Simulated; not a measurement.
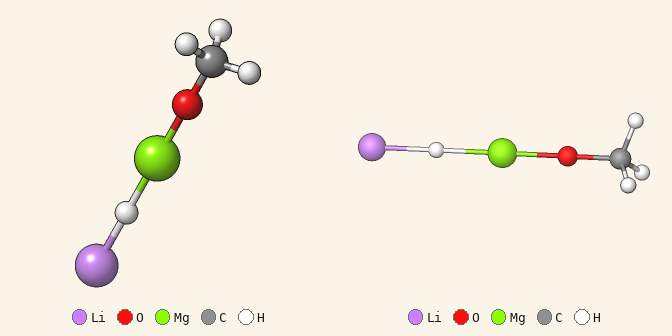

The picture comes from a calculation with the program.

Both panels show the same species.

The species has charge +1 and is a spin singlet.

> Give the formula.

CH₄LiMgO⁺, 8 atoms: 1 carbon, 4 hydrogen, 1 lithium, 1 magnesium and 1 oxygen.

> How many bonds of each kind are drawn?

3 C–H, 1 Mg–H, 1 Mg–O, 1 Li–H, 1 C–O. Sticks follow a distance rule.

The PBE0-D4/def2-TZVP run behind this (8 atoms in its input) needed 14 s on 2 threads of Arm Neoverse V2. The host was shared with other jobs. The program was a development build.
